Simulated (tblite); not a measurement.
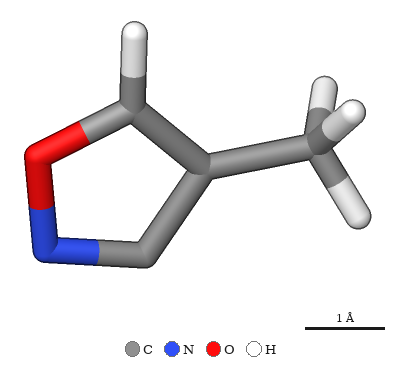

This is the input geometry for a relaxation of C4H4NO (multiplicity 2). A stick model, seen at a tilt.

Level of theory: GFN2-xTB geometry optimisation, gas phase in tblite.

```xyz
10

C    -1.4434   -0.1313    0.0397
C     0.0152   -0.1971   -0.0230
C     0.8431   -1.3582   -0.0776
N     2.1337   -1.0460   -0.1201
O     2.1894    0.3280   -0.0535
C     0.9257    0.8267   -0.0043
H    -1.8243    0.6924   -0.5883
H    -1.9009   -1.0533   -0.3118
H    -1.7832    0.0404    1.0691
H     0.8535    1.9030    0.0473
```

Question: What does the optimiser find from here?

Answer: H7 moves most after the best rigid fit: 0.53 Å. By element the largest moves are H 0.53 Å, C 0.27 Å, N 0.22 Å, O 0.08 Å. Near-neighbour distances that change, for instance: C3–N4 1.329 → 1.278 Å, C1–C2 1.461 → 1.482 Å, C1–H7 1.104 → 1.087 Å, O5–C6 1.359 → 1.345 Å. Bond angles that change, for instance: C2–C6–H10 134.5° → 131.7°, C3–C2–C6 102.9° → 100.5°, C2–C3–N4 111.9° → 114.2°. Among other motions, torsion angles change about C1–C2 by about 40°. After 54 geometry steps the energy has fallen by 2.76 kcal/mol. The run took 0.15 s on 1 thread of Arm Neoverse V2, on a shared host.

The structure at the end:

```xyz
10

C    -1.4602   -0.1219    0.0667
C     0.0197   -0.1904    0.0293
C     0.8737   -1.3065    0.1875
N     2.1186   -1.0292    0.0996
O     2.1950    0.3188   -0.1283
C     0.9410    0.8038   -0.1673
H    -1.7914    0.8996   -0.1014
H    -1.8878   -0.7644   -0.7013
H    -1.8294   -0.4611    1.0334
H     0.8296    1.8561   -0.3407
```

The end point in the same view:

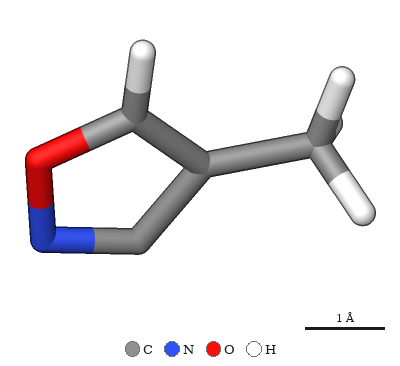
